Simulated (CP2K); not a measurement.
# [BSiNH5]− (SMILES BN[SiH2-]): PM3

Aim: the energy difference between two shapes of [BSiNH5]− at PM3, from 2 runs. 

The results are computed with CP2K 2026.2.

5 further runs of the same task are left out: 1 that didn't finish, 4 set aside as unsound or not needed.

## Step 1: The system as given

[BSiNH5]−: 8 atoms, total charge -1, spin state singlet. SMILES: `BN[SiH2-]`. The coordinates come from a GFN2-xTB relaxation. This is one conformer, not always the lowest.

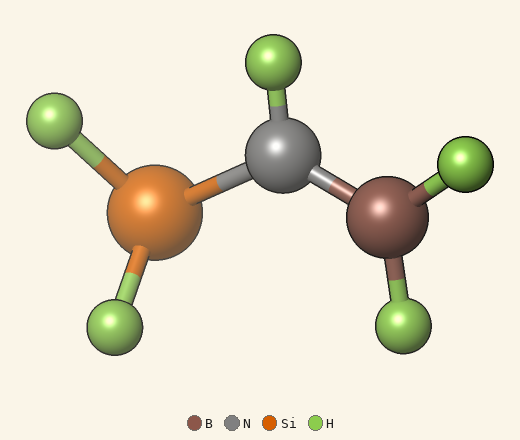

The structure, seen from a chosen angle (boron brown, nitrogen grey, silicon orange, hydrogen green).

## Step 2: The energy at PM3

The input, job.inp:

```
&FORCE_EVAL
   METHOD Quickstep
   &DFT
      CHARGE -1
      MULTIPLICITY 1
      # Quickstep
      &QS
         METHOD PM3
         EPS_DEFAULT 1.0E-10
         &SE
            &COULOMB
               CUTOFF [angstrom] 50
               RC_RANGE [angstrom] 0
            &END COULOMB
            &EXCHANGE
               CUTOFF [angstrom] 50
               RC_RANGE [angstrom] 0
            &END EXCHANGE
         &END SE
      &END QS
      # cluster boundary conditions
      &POISSON
         PERIODIC NONE
         POISSON_SOLVER ANALYTIC
      &END POISSON
      &SCF
         SCF_GUESS ATOMIC
         EPS_SCF 1.0E-06
         MAX_SCF 80
         ADDED_MOS 8
         &DIAGONALIZATION
            ALGORITHM STANDARD
         &END DIAGONALIZATION
         &MIXING
            METHOD DIRECT_P_MIXING
            ALPHA 0.4
         &END MIXING
      &END SCF
      # extra output
      &PRINT
         &MOMENTS
            PERIODIC F
            REFERENCE COM
            MAX_MOMENT 1
         &END MOMENTS
         &MO ON
            ENERGIES T
            OCCUPATION_NUMBERS T
            NDIGITS 6
            &EACH
               QS_SCF 0
            &END EACH
            ADD_LAST NUMERIC
         &END MO
         &HIRSHFELD OFF
         &END HIRSHFELD
      &END PRINT
   &END DFT
   &SUBSYS
      # box in angstrom
      &CELL
         ABC [angstrom] 10 11.8 11.5
         PERIODIC NONE
      &END CELL
      &COORD
         UNIT bohr
         B     -0.9693161     1.9544492    -1.3487731
         N     -0.4751527     0.4231286     0.6566420
         Si     0.2440581    -2.9095924     0.7278847
         H     -0.9593762     1.1148061    -3.4307222
         H     -1.4387241     4.1622919    -1.0668827
         H     -0.5442789     1.1823071     2.4080591
         H      2.3893508    -3.0309695    -1.1074929
         H      1.7534769    -2.8964210     3.1613039
      &END COORD
      &TOPOLOGY
         &CENTER_COORDINATES
         &END CENTER_COORDINATES
      &END TOPOLOGY
   &END SUBSYS
&END FORCE_EVAL

&GLOBAL
   PROJECT_NAME job
   RUN_TYPE ENERGY
   PRINT_LEVEL MEDIUM
&END GLOBAL
```

Command:

```
$ OMP_NUM_THREADS=1 cp2k.psmp job.inp > job.out
```

Log:

```text
CP2K| version string:                                       CP2K version 2026.2
[...]
 GLOBAL| Method name                                                        CP2K
[...]
 GLOBAL| Run type                                                         ENERGY
[...]
                             - Atoms:                                          8
[...]
                             - Spherical basis functions:                     17
[...]
 Number of electrons:                                                         18
[...]
     1 P_Mix/Diag. 0.40E+00    0.0     0.76273957        -9.8467930137 -9.85E+00
[...]
    21 DIIS/Diag.  0.19E-06    0.0     0.00000047       -13.6422192274 -5.00E-12
  *** SCF run converged in    21 steps ***
  Core-core repulsion energy [eV]:                            675.64553403493233
  Core Hamiltonian energy [eV]:                              -560.23207725374948
  Two-electron integral energy [eV]:                         -973.27424166883873
  Electronic energy [eV]:                                   -1046.86919808816901
  Total energy [eV]:                                         -371.22366405323652
  Atomic reference energy [eV]:                               369.66009615634300
  Heat of formation [kcal/mol]:                               -36.05673513150333
[...]
 SE_DIPOLE| Moment [Debye]         -1.09567551      -3.44928215      -1.23581587
 SE_DIPOLE| Derivative [a.u.]       0.00000000       0.00000000       0.00000000
 ENERGY| Total FORCE_EVAL ( QS ) energy [hartree]            -13.642219227442713
[...]
```

Run time: 0.42 s. Hardware: 1 thread of Arm Neoverse N1, shared host; peak memory 0.14 GiB.

## Step 3: The distorted shape at the same level

The input, qs.inp:

```
&GLOBAL
   PROJECT qs
   RUN_TYPE ENERGY
   PRINT_LEVEL MEDIUM
&END

&FORCE_EVAL
   METHOD QUICKSTEP
   &DFT
      CHARGE -1
      &QS
         METHOD PM3
         EPS_DEFAULT 1.0E-10
         &SE
            &COULOMB
               CUTOFF [angstrom] 50
               RC_RANGE [angstrom] 0
            &END
            &EXCHANGE
               CUTOFF [angstrom] 50
               RC_RANGE [angstrom] 0
            &END
         &END
      &END
      &POISSON
         PERIODIC NONE
         POISSON_SOLVER ANALYTIC
      &END
      &SCF
         SCF_GUESS ATOMIC
         EPS_SCF 1.0E-06
         MAX_SCF 80
         ADDED_MOS 8
         &DIAGONALIZATION
            ALGORITHM STANDARD
         &END
         &MIXING
            METHOD DIRECT_P_MIXING
            ALPHA 0.4
         &END
      &END
      &PRINT
         &MOMENTS
            PERIODIC F
            REFERENCE COM
            MAX_MOMENT 1
         &END
         &MO ON
            ENERGIES T
            OCCUPATION_NUMBERS T
            NDIGITS 6
            &EACH
               QS_SCF 0
            &END
            ADD_LAST NUMERIC
         &END
         &HIRSHFELD OFF
         &END
      &END
   &END
   &SUBSYS
      &CELL
         ABC 10 11.7 11.6
         PERIODIC NONE
      &END
      &COORD
         UNIT bohr
         B     -0.8184423     2.2135364    -1.2852575
         N     -0.3375656     0.5288795     0.6142215
         Si     0.2386403    -3.0703004     0.7374373
         H     -0.9396077     1.1048870    -3.6683628
         H     -1.3577720     3.9624930    -1.0847784
         H     -0.4853214     1.2540279     2.4355187
         H      2.3853503    -3.0317594    -1.0652405
         H      1.6342522    -2.9201976     3.1840789
      &END
      &TOPOLOGY
         &CENTER_COORDINATES
         &END
      &END
   &END
&END
```

Command:

```
$ OMP_NUM_THREADS=1 cp2k.psmp -i qs.inp -o qs.out
```

Log:

```text
CP2K| version string:                                       CP2K version 2026.2
[...]
 GLOBAL| Method name                                                        CP2K
[...]
 GLOBAL| Run type                                                         ENERGY
[...]
                             - Atoms:                                          8
[...]
                             - Spherical basis functions:                     17
[...]
 Number of electrons:                                                         18
[...]
     1 P_Mix/Diag. 0.40E+00    0.0     0.79414174        -9.8319359758 -9.83E+00
[...]
    21 DIIS/Diag.  0.29E-06    0.0     0.00000081       -13.5837685912 -3.11E-12
  *** SCF run converged in    21 steps ***
  Core-core repulsion energy [eV]:                            669.84785324114375
  Core Hamiltonian energy [eV]:                              -559.22092787132078
  Two-electron integral energy [eV]:                         -960.52013344506747
  Electronic energy [eV]:                                   -1039.48099459385458
  Total energy [eV]:                                         -369.63314135271077
  Atomic reference energy [eV]:                               369.66009615634300
  Heat of formation [kcal/mol]:                                 0.62159258770983
[...]
 SE_DIPOLE| Moment [Debye]         -1.30028935      -3.31061915      -1.40830589
 SE_DIPOLE| Derivative [a.u.]       0.00000000       0.00000000       0.00000000
 ENERGY| Total FORCE_EVAL ( QS ) energy [hartree]            -13.583768591160847
[...]
```

Wall time 0.42 s (1 thread of Arm Neoverse N1, shared host); peak memory 0.14 GiB.

## Step 4: Summary of results

At PM3:

```
                              quantity           value
             first shape: total energy    -13.64222 Eh
              first shape: HOMO energy        -2.55 eV
              first shape: LUMO energy         5.16 eV
            first shape: HOMO–LUMO gap         7.71 eV
        first shape: heat of formation  -36.1 kcal/mol
         distorted shape: total energy    -13.58377 Eh
          distorted shape: HOMO energy        -2.76 eV
          distorted shape: LUMO energy         4.95 eV
        distorted shape: HOMO–LUMO gap         7.71 eV
    distorted shape: heat of formation    0.6 kcal/mol
energy change with the atoms displaced        1.591 eV
```

With the atoms displaced the energy rises by 1.59 eV (153 kJ/mol). The first shape isn't relaxed at this level, so the change isn't measured from a minimum.
